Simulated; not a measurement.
# CdH: levels of theory

The task, for CdH: compare levels of theory; the runs are harmonic vibrations, relaxing the atoms and batch in weak fields.

Program: an electronic-structure code. Level of theory: DFT unrestricted wB97X-V, Gaussian basis aug-cc-pVTZ-PP-on-Cd, aug-cc-pVTZ, and further levels as typed in the inputs. These are calculated values, not measurements.

## (1) Starting point

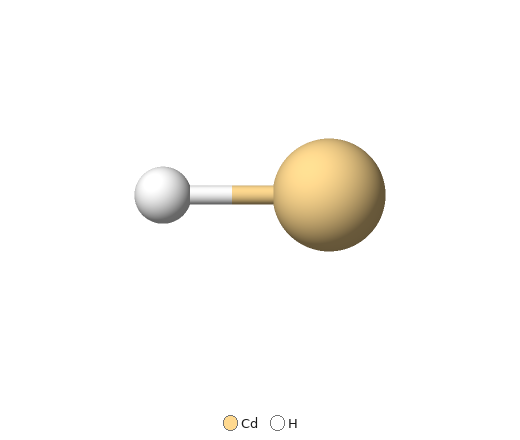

The starting structure, seen face on (cadmium orange, hydrogen white).

Structure file:

```xyz
2

Cd    0.0000    0.0000   -0.8744
H     0.0000    0.0000    0.8744
```

## (2) Harmonic vibrations: CdH

It takes the final geometry of an earlier run.

Input file input.yaml:

```yaml
crystal:
  periodic: [false, false, false]
  atoms:
    - { symbol: Cd, position_ang: [0.0, 0.0, -0.8743598] }
    - { symbol: H, position_ang: [0.0, 0.0, 0.8743598] }
magnetization:
  spin_polarized: true
  initial_magnetization: 1
basis:
  gaussian: { orbitals: aug-cc-pVTZ-PP-on-Cd_aug-cc-pVTZ.json }
hamiltonian:
  xc: { name: wB97X-V }
phonons: {}
```

Run with:

```
$ dft run input.yaml --threads 4 --pin off --max-ram 6144MiB --backend cpu --events-out ev --progress --plain --runs-dir out
```

Log, cut to the lines that bear on the results:

```text
Warning: RAYON_NUM_THREADS=4 ignored (pool sized by the plan → 4); use --threads N
[...]
Functional definition: wB97X-V
[...]
      + integral(e_c_pw_opposite_spin*poly(b97_u_opposite, cos0, cos1)) + vv10(b, c)
562 factors; their error is unknown
160 factors; integrals over basis functions are off by at most 5.1e-5 eV
[...]
mean field -4577.90038159 eV, -168.2347360113 hartree, gradient 2.8e-5 eV, S^2 0.759084; 0 other end points of the search recorded, 0 dependent functions left out
[...]
reference -4577.90038213 eV, -168.2347360310 hartree; 11, 10 occupied and 100, 101 virtual orbitals, 562 factors
[...]
562 factors; their error is unknown
160 factors; integrals over basis functions are off by at most 5.1e-5 eV
mean field -4577.90038160 eV, -168.2347360113 hartree, gradient 5.6e-7 eV, S^2 0.759084; 0 other end points of the search recorded, 0 dependent functions left out
[...]
reference -4577.90038213 eV, -168.2347360310 hartree; 11, 10 occupied and 100, 101 virtual orbitals, 562 factors
[...]
562 factors; their error is unknown
160 factors; integrals over basis functions are off by at most 5.1e-5 eV
[...]
mean field -4577.90038160 eV, -168.2347360113 hartree, gradient 5.6e-7 eV, S^2 0.759084; 0 other end points of the search recorded, 0 dependent functions left out
[...]
reference -4577.90038213 eV, -168.2347360310 hartree; 11, 10 occupied and 100, 101 virtual orbitals, 562 factors
[...]
562 factors; their error is unknown
[...]
reference -4577.90038213 eV, -168.2347360310 hartree; 11, 10 occupied and 100, 101 virtual orbitals, 562 factors
[...]
562 factors; their error is unknown
160 factors; integrals over basis functions are off by at most 5.1e-5 eV
mean field -4577.90038160 eV, -168.2347360113 hartree, gradient 5.6e-7 eV, S^2 0.759084; 0 other end points of the search recorded, 0 dependent functions left out
[...]
reference -4577.90038213 eV, -168.2347360310 hartree; 11, 10 occupied and 100, 101 virtual orbitals, 562 factors
[...]
562 factors; their error is unknown
160 factors; integrals over basis functions are off by at most 5.1e-5 eV
mean field -4577.90035528 eV, -168.2347350442 hartree, gradient 2.6e-6 eV, S^2 0.759151; 0 other end points of the search recorded, 0 dependent functions left out
[...]
reference -4577.90035581 eV, -168.2347350638 hartree; 11, 10 occupied and 100, 101 virtual orbitals, 562 factors
[...]
562 factors; their error is unknown
160 factors; integrals over basis functions are off by at most 5.0e-5 eV
[...]
mean field -4577.90035449 eV, -168.2347350152 hartree, gradient 2.6e-6 eV, S^2 0.759018; 0 other end points of the search recorded, 0 dependent functions left out
[...]
reference -4577.90035503 eV, -168.2347350351 hartree; 11, 10 occupied and 100, 101 virtual orbitals, 562 factors
Total energy: -4577.90038213 eV, -168.2347360310 hartree
Atom 0 at     0.000000     0.000000    -0.874360 Å, force     0.000000    -0.000000    -0.000113 eV/Å
Atom 1 at     0.000000     0.000000     0.874360 Å, force    -0.000000     0.000000     0.000113 eV/Å
Dipole moment:     0.000000     0.000000    -0.164742 e Å
Vibrations: 1525.32 cm⁻¹, zero-point energy 0.094558 eV
```

It took 19 s on 4 threads of Arm Neoverse V1, shared host; peak memory 0.27 GiB.

Harmonic frequencies from the force constants, with rigid motions projected out (i: imaginary):

| mode | cm⁻¹ | IR (km/mol) |
| --- | --- | --- |
| 1 | 1525 | 261.4 |

## (3) Relaxing the atoms: unrestricted B2PLYP, Gaussian basis aug-cc-pVTZ-PP-on-Cd, aug-cc-pVTZ

Input file input.yaml:

```yaml
relax:
  f_tol: 0.001
  max_steps: 200
crystal:
  periodic: [false, false, false]
  atoms:
    - { symbol: Cd, position_ang: [0.0, 0.0, -0.88] }
    - { symbol: H, position_ang: [0.0, 0.0, 0.88] }
magnetization:
  spin_polarized: true
  initial_magnetization: 1
basis:
  gaussian: { orbitals: aug-cc-pVTZ-PP-on-Cd_aug-cc-pVTZ.json }
hamiltonian:
  xc: { name: B2PLYP }
correlation:
  frozen_orbitals: { Cd: 4, H: 0 }
```

Run with:

```
$ dft run input.yaml --threads 4 --pin off --max-ram 6144MiB --backend cpu --events-out ev --progress --plain --runs-dir out
```

Log, cut to the lines that bear on the results:

```text
Warning: RAYON_NUM_THREADS=4 ignored (pool sized by the plan → 4); use --threads N
[...]
Functional definition: B2PLYP
[...]
761 factors; integrals over basis functions are off by at most 3.2e-4 eV
[...]
mean field -4570.61294874 eV, -167.9669277935 hartree, gradient 8.2e-6 eV, S^2 0.764271; 0 other end points of the search recorded, 0 dependent functions left out
4 core orbitals not correlated: weight in the atoms' cores, before any rotation towards them, 1.000 or more for the frozen orbitals, at most 0.000 for the correlated occupied ones
reference -4570.61307105 eV, -167.9669322881 hartree; 7, 6 occupied and 100, 101 virtual orbitals, 761 factors
second order -15.01236730 eV of doubles, -0.00000000 eV of singles
[...]
relax step   1: F+E_penalty+E_count = -4574.66628791 eV  Δ(F+E_penalty+E_count) = +0.000e0 eV  max|allowed force component| = 6.452e-2 eV/Å  Δτ_max = 0.0000 Å  (33 SCF iters, accepted)
[...]
relax step   3: F+E_penalty+E_count = -4574.66656672 eV  Δ(F+E_penalty+E_count) = -1.100e-6 eV  max|allowed force component| = 4.074e-6 eV/Å  Δτ_max = 0.0003 Å  (30 SCF iters, accepted)
761 factors; integrals over basis functions are off by at most 3.3e-4 eV
mean field -4570.61385088 eV, -167.9669609463 hartree, gradient 2.1e-6 eV, S^2 0.764643; 1 other end points of the search recorded, 0 dependent functions left out
4 core orbitals not correlated: weight in the atoms' cores, before any rotation towards them, 1.000 or more for the frozen orbitals, at most 0.000 for the correlated occupied ones
reference -4570.61397317 eV, -167.9669654407 hartree; 7, 6 occupied and 100, 101 virtual orbitals, 761 factors
second order -15.01005870 eV of doubles, -0.00000000 eV of singles
[...]
Total energy: -4574.66668902 eV, -168.1159000011 hartree
Atom 0 at    -0.000000    -0.000000    -0.884353 Å, force    -0.000000     0.000000    -0.000004 eV/Å
Atom 1 at     0.000000     0.000000     0.884353 Å, force    -0.000000     0.000000     0.000004 eV/Å
Dipole moment:     0.000000    -0.000000    -0.153801 e Å
```

Wall time 12 s (4 threads of Arm Neoverse V1, shared host); peak memory 0.36 GiB.

Relaxation path:

```csv
step,E - E(step 1) (eV),largest force component (eV/Å)
1,0.0000,0.0645
2,-0.0003,0.0039
3,-0.0003,0.0000
```

Step 1 is the start.

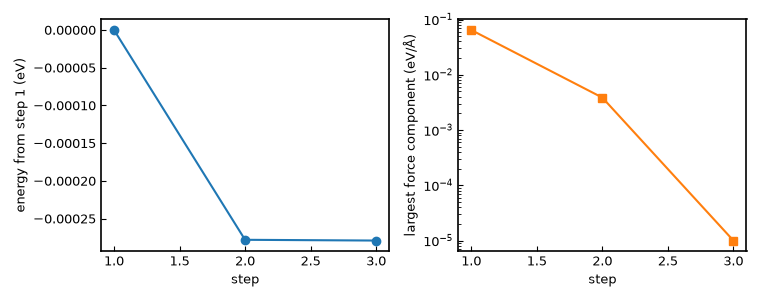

Energy and largest force along the relaxation.

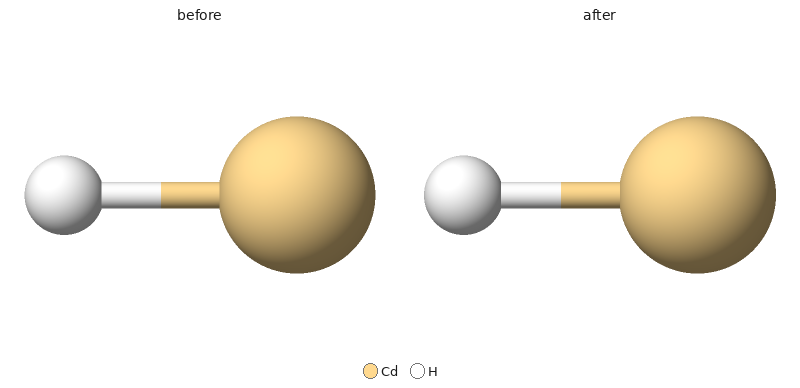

The structure before (left) and after (right) the relaxation, drawn at the same scale. The change is too small to see at this scale.

Before: Bond lengths: Cd1–H2 1.760 Å.

After: Bond lengths: Cd1–H2 1.769 Å.

## (4) Batch in weak fields

It takes final geometries of earlier steps.

Input file input.yaml:

```yaml
magnetization:
  spin_polarized: true
  initial_magnetization: 1
hamiltonian:
  xc: { name: B2PLYP }
correlation:
  frozen_orbitals: { Cd: 4, H: 0 }
batch:
  members: [f0p.yaml, f0m.yaml, f1p.yaml, f1m.yaml, f2p.yaml, f2m.yaml]
output:
  forces: true
# f0m.yaml, one of 6 members:
crystal:
  periodic: [false, false, false]
  atoms:
    - { symbol: Cd, position_ang: [0.0, 0.0, -0.88435346] }
    - { symbol: H, position_ang: [0.0, 0.0, 0.88435346] }
basis:
  gaussian:
    orbitals: aug-cc-pVTZ-PP-on-Cd_aug-cc-pVTZ.json
    point_charges:
      - { charge: 2.500062, position_ang: [60.0, 0.0, 0.0] }
      - { charge: -2.500062, position_ang: [-60.0, 0.0, 0.0] }
```

Log, cut to the lines that bear on the results:

```text
Warning: RAYON_NUM_THREADS=4 ignored (pool sized by the plan → 4); use --threads N
[...]
[... 1 set-up line as earlier in the session ...]
[...]
Member 2: Total energy: -4574.66678087 eV, -168.1159033766 hartree
Member 2: Atom 0 at     0.000000     0.000000    -0.884353 Å, force     0.000000     0.001749    -0.000001 eV/Å
Member 2: Atom 1 at     0.000000     0.000000     0.884353 Å, force    -0.000000    -0.001742     0.000001 eV/Å
Member 2: Dipole moment:    -0.000000     0.009208    -0.153793 e Å
Member 0: Total energy: -4574.66678087 eV, -168.1159033766 hartree
Member 0: Atom 0 at     0.000000     0.000000    -0.884353 Å, force     0.001749    -0.000000    -0.000001 eV/Å
Member 0: Atom 1 at     0.000000     0.000000     0.884353 Å, force    -0.001742     0.000000     0.000001 eV/Å
Member 0: Dipole moment:     0.009208     0.000000    -0.153793 e Å
Member 1: Total energy: -4574.66678087 eV, -168.1159033766 hartree
[...]
Member 1: Dipole moment:    -0.009208     0.000000    -0.153793 e Å
Member 3: Total energy: -4574.66678087 eV, -168.1159033766 hartree
Member 3: Atom 0 at     0.000000     0.000000    -0.884353 Å, force     0.000000    -0.001749    -0.000001 eV/Å
Member 3: Atom 1 at     0.000000     0.000000     0.884353 Å, force    -0.000000     0.001742     0.000001 eV/Å
Member 3: Dipole moment:    -0.000000    -0.009208    -0.153793 e Å
Member 5: Total energy: -4574.66987511 eV, -168.1160170877 hartree
Member 5: Atom 0 at     0.000000     0.000000    -0.884353 Å, force    -0.000000     0.000000    -0.008193 eV/Å
Member 5: Atom 1 at     0.000000     0.000000     0.884353 Å, force     0.000000    -0.000000     0.008206 eV/Å
Member 5: Dipole moment:     0.000000    -0.000000    -0.165602 e Å
Member 4: Total energy: -4574.66373917 eV, -168.1157915959 hartree
Member 4: Atom 0 at     0.000000     0.000000    -0.884353 Å, force    -0.000000     0.000000     0.008033 eV/Å
Member 4: Atom 1 at     0.000000     0.000000     0.884353 Å, force     0.000000    -0.000000    -0.008046 eV/Å
Member 4: Dipole moment:     0.000000    -0.000000    -0.141974 e Å
```

It took 22 s on 4 threads of Arm Neoverse V1, shared host; peak memory 1.1 GiB.

## (5) Harmonic vibrations

It takes the final geometry of step 4.

Input file input.yaml:

```yaml
crystal:
  periodic: [false, false, false]
  atoms:
    - { symbol: Cd, position_ang: [0.0, 0.0, -0.88435346] }
    - { symbol: H, position_ang: [0.0, 0.0, 0.88435346] }
magnetization:
  spin_polarized: true
  initial_magnetization: 1
basis:
  gaussian: { orbitals: aug-cc-pVTZ-PP-on-Cd_aug-cc-pVTZ.json }
hamiltonian:
  xc: { name: B2PLYP }
correlation:
  frozen_orbitals: { Cd: 4, H: 0 }
phonons: {}
```

Run with:

```
$ dft run input.yaml --threads 4 --pin off --max-ram 6144MiB --backend cpu --events-out ev --progress --plain --runs-dir out
```

Log, cut to the lines that bear on the results:

```text
Warning: RAYON_NUM_THREADS=4 ignored (pool sized by the plan → 4); use --threads N
[...]
[... 1 set-up line as earlier in the session ...]
[...]
761 factors; integrals over basis functions are off by at most 3.3e-4 eV
[...]
mean field -4570.61385088 eV, -167.9669609464 hartree, gradient 8.3e-6 eV, S^2 0.764643; 0 other end points of the search recorded, 0 dependent functions left out
4 core orbitals not correlated: weight in the atoms' cores, before any rotation towards them, 1.000 or more for the frozen orbitals, at most 0.000 for the correlated occupied ones
reference -4570.61397317 eV, -167.9669654407 hartree; 7, 6 occupied and 100, 101 virtual orbitals, 761 factors
second order -15.01005869 eV of doubles, -0.00000000 eV of singles
[...]
761 factors; integrals over basis functions are off by at most 3.3e-4 eV
[...]
second order -15.00942149 eV of doubles, -0.00000000 eV of singles
[...]
761 factors; integrals over basis functions are off by at most 3.2e-4 eV
[...]
mean field -4570.61365302 eV, -167.9669536753 hartree, gradient 1.5e-6 eV, S^2 0.764535; 0 other end points of the search recorded, 0 dependent functions left out
4 core orbitals not correlated: weight in the atoms' cores, before any rotation towards them, 1.000 or more for the frozen orbitals, at most 0.000 for the correlated occupied ones
reference -4570.61377532 eV, -167.9669581698 hartree; 7, 6 occupied and 100, 101 virtual orbitals, 761 factors
second order -15.01070720 eV of doubles, -0.00000000 eV of singles
[...]
Total energy: -4574.66668902 eV, -168.1159000010 hartree
Atom 0 at     0.000000     0.000000    -0.884353 Å, force     0.000000     0.000000    -0.000004 eV/Å
Atom 1 at     0.000000     0.000000     0.884353 Å, force    -0.000000     0.000000     0.000004 eV/Å
Dipole moment:     0.000000    -0.000000    -0.153801 e Å
Vibrations: 1404.60 cm⁻¹, zero-point energy 0.087074 eV
```

Wall time 37 s (4 threads of Arm Neoverse V1, shared host); peak memory 0.36 GiB.

Harmonic frequencies from the force constants, with rigid motions projected out (i: imaginary):

| mode | cm⁻¹ | IR (km/mol) |
| --- | --- | --- |
| 1 | 1405 | 161.1 |

(Part 1 of 2 ends here.)
